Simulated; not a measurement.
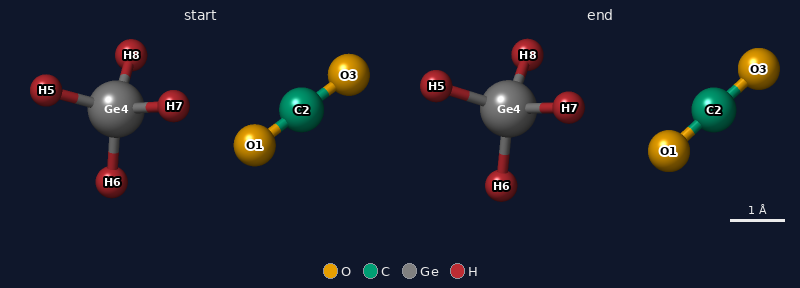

The structure of CH$_{4}$GeO$_{2}$ (coarse preliminary run) before (left) and after (right) a relaxation, at one scale.

Style: ball-and-stick. Shown at a tilt.

These are results of RKS PBE-D4/def2-SVP, not measurements. Set-up: force threshold 0.03 eV/Å; at most 250 steps.

> Describe what moved and what it gained.

Over 6 geometry steps the energy falls by 29.6 kJ/mol. Largest force component: 2.8 eV/Å at the start, 0.013 eV/Å at the end. The largest move after the best rigid fit is that of O1, 0.31 Å. By element the largest moves are O 0.31 Å, C 0.25 Å, H 0.22 Å, Ge 0.16 Å. Some distances before and after: Ge4–H6 1.476 → 1.547 Å, Ge4–H5 1.489 → 1.550 Å, C2–O3 1.143 → 1.173 Å. Cost: 6 s on 4 threads of Arm Neoverse V1 (shared host).

Limits of the set-up: the start holds two separate molecules, 2.8 Å apart at their closest, whose relative position is a soft coordinate.
